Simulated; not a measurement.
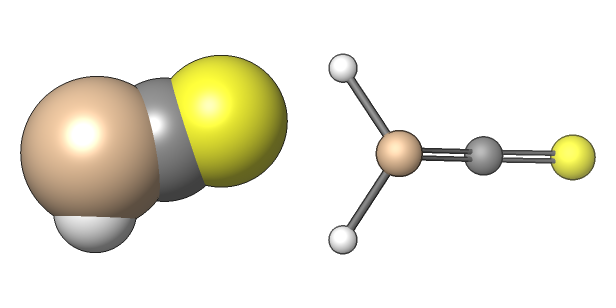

Two views of one molecule. Colours: silicon light orange, carbon grey, sulfur yellow, hydrogen white.

Description:

It has 5 atoms: 1 carbon, 2 hydrogen, 1 sulfur and 1 silicon (CH2SSi). SMILES: `[SiH2]=C=S`. Among its groups: Si–H bond. Coordination, clear cases only: 1 Si trigonal pyramidal.

More results for the same structure follow; atom numbers are the same in all pictures, views and colours differ. The computed structure is the end point of a PBE0-D4/def2-TZVP optimisation. No frequency run is at hand to confirm it as a minimum.

### Dipole moment

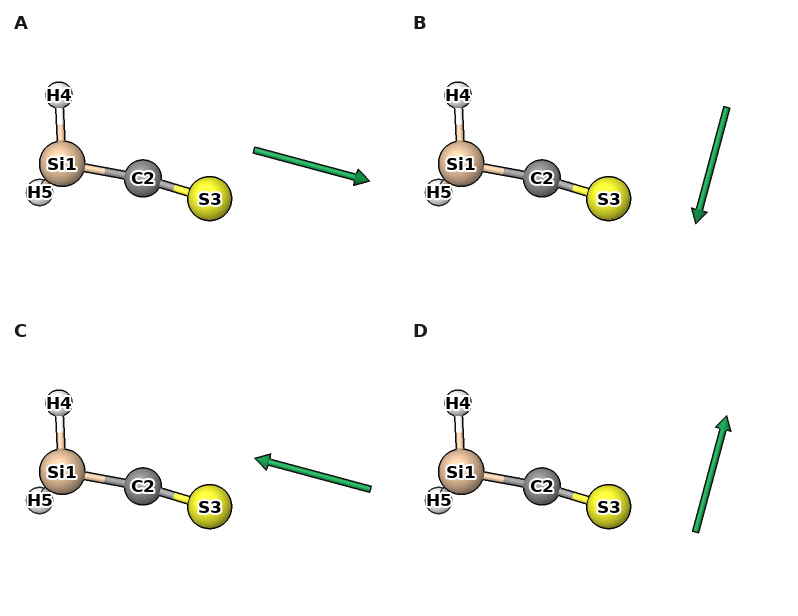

The same molecule four times, each with an arrow. No frequency run is at hand to confirm it as a minimum. Level of theory: RKS PBE0-D4/def2-TZVP.

**Which arrow points along the dipole moment, from the negative to the positive end?**

A. The dipole moment is 0.70 D; it points from the side of H4, H5 to the side of S3 (the outermost atoms at the two ends).

### Electronic properties

No frequency run is at hand to confirm it as a minimum. Level of theory: RKS PBE0-D4/def2-TZVPP.

What does the calculation give?

- HOMO energy (Kohn–Sham orbital): −6.09 eV
- LUMO energy (Kohn–Sham orbital): −3.00 eV
- HOMO–LUMO gap: 3.10 eV

### Charges

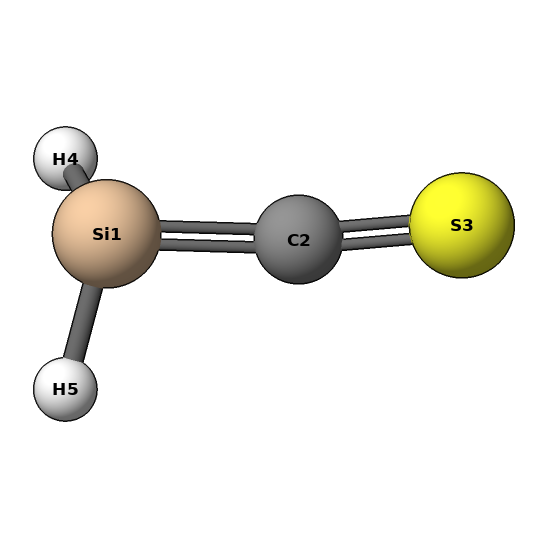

The questions are on Mulliken charges. No frequency run is at hand to confirm it as a minimum. Method: RKS PBE0-D4/def2-TZVP.

Give the Mulliken charges atom by atom.

```json
{"atom": "Si1", "value (e)": "−0.04"}
{"atom": "C2", "value (e)": "0.00"}
{"atom": "S3", "value (e)": "0.01"}
{"atom": "H4", "value (e)": "0.01"}
{"atom": "H5", "value (e)": "0.01"}
```

Mulliken values depend strongly on the basis set and can even reverse the polarity of a bond.

Wall time of the runs with 5 atoms in the input: PBE0-D4/def2-TZVPP, 1.4 s; PBE0-D4/def2-TZVP relaxation, 17 s. They ran on 2 threads of Arm Neoverse V1. Launch command: `dft run in.yaml --threads 2 --pin off --events-out ev --progress --plain --max-ram 4352MiB`. Each time covers all that its run computed. The hosts were shared, so the times are rough. The program was a development build.
